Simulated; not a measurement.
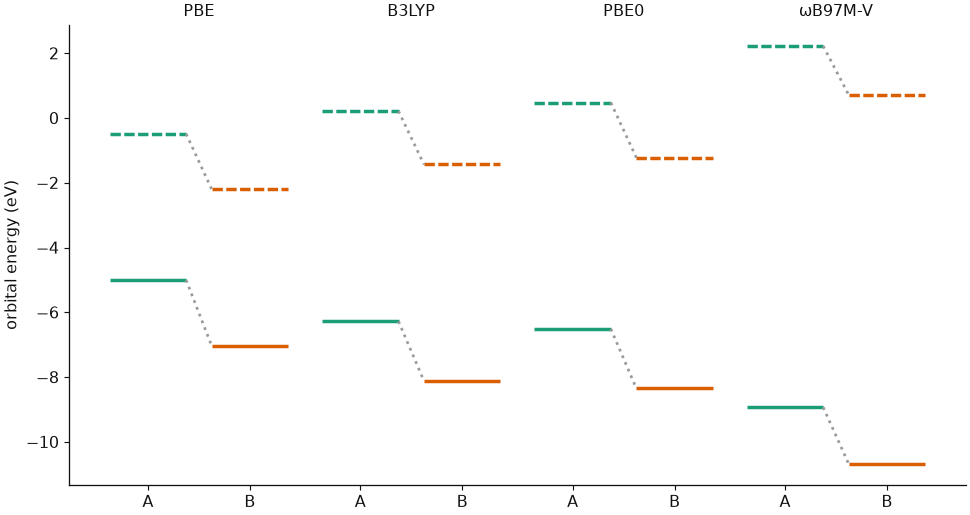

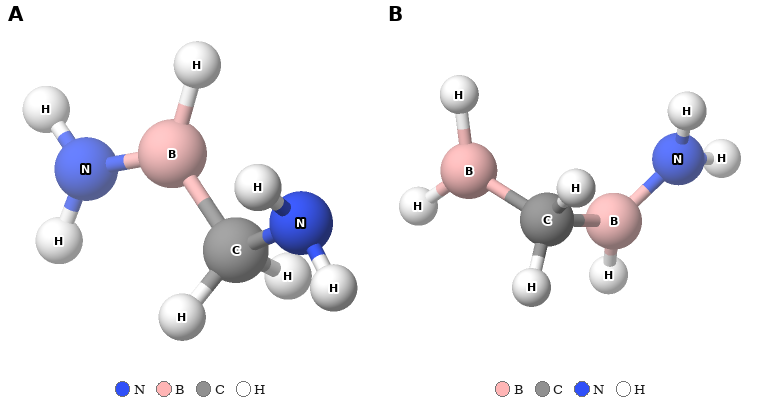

One change: A, CH₇BN₂ (SMILES NBCN), becomes B, CH₇B₂N (SMILES BCBN). NH₂ on C is replaced by BH₂. HOMO (solid) and LUMO (dashed) computed in def2-TZVPP at PBE0-D4/def2-TZVP geometries, both minima by their frequencies, gas phase. Empty levels above zero depend strongly on the basis.

### What does the change do to HOMO and LUMO?

PBE: the HOMO falls by 2.03 eV, the LUMO falls by 1.70 eV, and the separation goes from 4.51 to 4.84 eV. B3LYP: the HOMO falls by 1.84 eV, the LUMO falls by 1.65 eV, and the separation goes from 6.49 to 6.69 eV. PBE0: the HOMO falls by 1.84 eV, the LUMO falls by 1.70 eV, and the separation goes from 6.99 to 7.13 eV. ωB97M-V: the HOMO falls by 1.75 eV, the LUMO falls by 1.51 eV, and the separation goes from 11.15 to 11.39 eV.

### Do the functionals agree on the effect?

They agree on the direction for both levels; the HOMO shift lies between −2.03 and −1.75 eV and the LUMO shift between −1.70 and −1.51 eV, while the separations themselves differ by up to 6.6 eV between functionals.

Known limits of this run: one conformer of each flexible molecule.
